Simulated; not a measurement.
# The band structure of alpha-In₂Te₃ ferroelectric layer monolayer

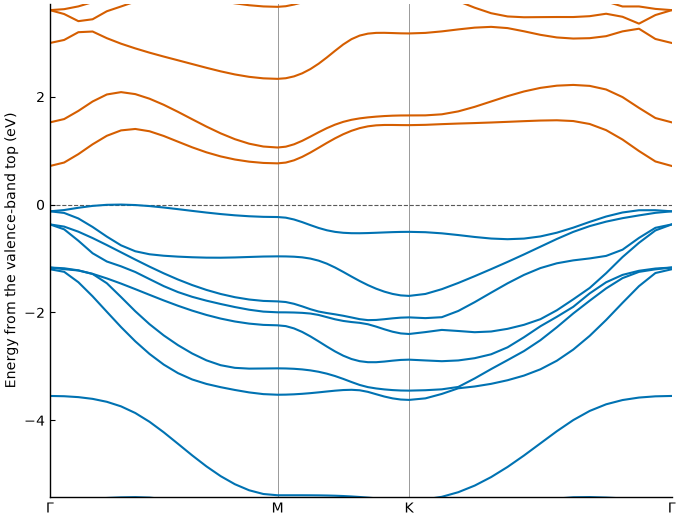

Alpha-In₂Te₃ ferroelectric layer monolayer, with a = 4.329 Å in the plane. The bands below were taken from a PBE calculation by the program (a plane-wave cutoff of 420 eV and 12 × 12 × 1 k-points). Zero is the top of the valence band.

Along this path the valence-band top lies between Γ and M (about 31 % of the way from Γ) and the conduction-band bottom at Γ. That makes an indirect gap of 0.72 eV. Vertical transitions start at 0.84 eV, at Γ. Spin–orbit coupling is left out.

The run (SCF, bands and DOS, PBE-D3(BJ), In2Te3, 5 atoms, k-mesh 12×12×1, cutoff 420 eV) took 14 s on 4 threads of Intel Xeon Platinum 8488C (Sapphire Rapids), shared host.
